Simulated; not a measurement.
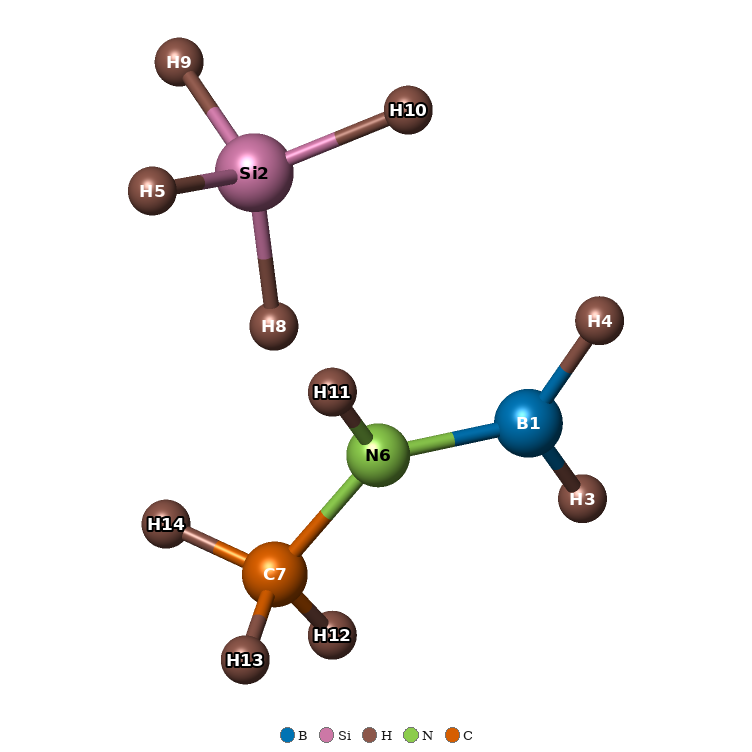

Harmonic vibrations computed with RKS PBE0-D4/def2-TZVP at a stationary point of the same level.

How many imaginary frequencies does it have?

A minimum: no imaginary frequency, and the lowest mode lies at 39 cm⁻¹.

List the wavenumbers.

36 modes: 39, 53, 69, 74, 145, 170, 190, 401, 442, 812, 896, 902, 907, 909, 966, 968, 993, 995, 1149, 1173, 1203, 1345, 1451, 1484, 1489, 1557, 2230, 2234, 2245, 2252, 2569, 2653, 3036, 3090, 3147, 3614 cm⁻¹.

Run time: the PBE0-D4/def2-TZVP vibrational analysis behind this (14 atoms in its input) needed 2.5 min (wall time) on 4 threads of Arm Neoverse V1. The host was shared, and the program was a development build.
